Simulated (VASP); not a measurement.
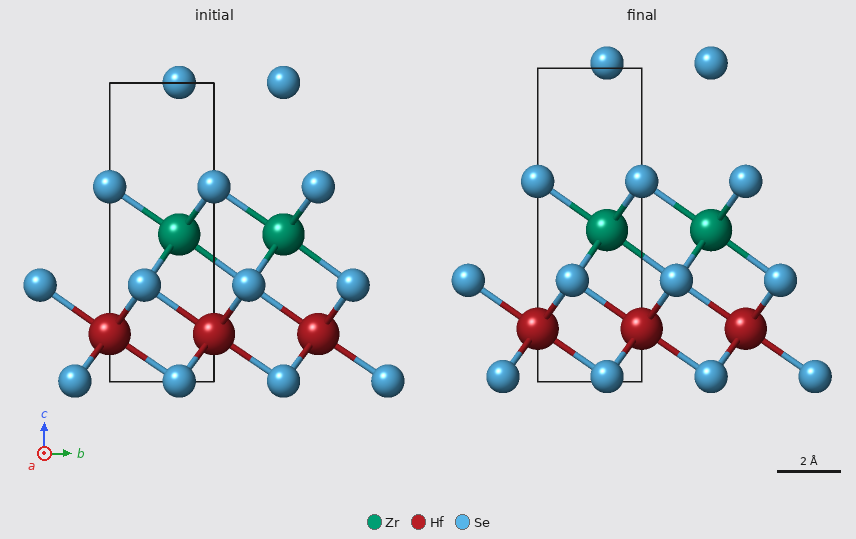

The structure of solid HfZrSe3 (a generated structure, set up in P3m1) before (left) and after (right) a relaxation, at one scale.

Style: ball-and-stick. Shown: the cell of the calculation, repeated 1 × 2 × 1 with one cell outlined, along the a axis.

The run lets cell and atoms move.

Method: VASP 6.6.1, Kohn-Sham DFT of a periodic cell, PBE, VASP PAW PBE potentials, recommended.

The input:
```
ALGO = Normal
EDIFF = 1E-6
EDIFFG = -0.01
ENCUT = 520
GGA = PE
IBRION = 2
ISIF = 3
ISMEAR = 0
KPAR = 4
LASPH = T
LCHARG = F
LREAL = F
LWAVE = F
NELM = 120
NSW = 90
PREC = Accurate
SIGMA = 0.1
```

Run as
```bash
cat potpaw_PBE.64/Zr_sv/POTCAR potpaw_PBE.64/Hf_pv/POTCAR potpaw_PBE.64/Se/POTCAR > POTCAR
mpirun -np 4 vasp_std > vasp.out
```

Q: Describe what moved and what it gained.

A: After 26 geometry steps the energy has fallen by 3.8 meV per atom. The largest force component goes from 0.31 to 0.0044 eV/Å. Pressure: 0.22 GPa at the start and 0.01 GPa at the end. A Se atom moves most relative to the cell: 0.14 Å along +c. Largest moves by element: Se 0.14 Å, Zr 0.10 Å, Hf 0.09 Å. Cell: a = b 3.844 → 3.834 Å (−0.3 %), c 9.529 → 10.005 Å (+5.0 %). Volume +4.4 %. Some distances before and after: Hf–Se 2.714 → 2.698 Å, Se–Zr 2.690 → 2.705 Å, Se–Zr 2.747 → 2.733 Å, Hf–Se 2.678 → 2.689 Å. The space group stays P3m1 (No. 156).

Limits of the set-up: without a dispersion correction the spacing of layers or molecules that only dispersion holds together is unreliable.

Time and hardware: the PBE cell relaxation behind this (5 atoms in its input) needed 12 min on 4 MPI ranks of Intel Xeon Platinum 8488C (Sapphire Rapids). The host was shared with other jobs.
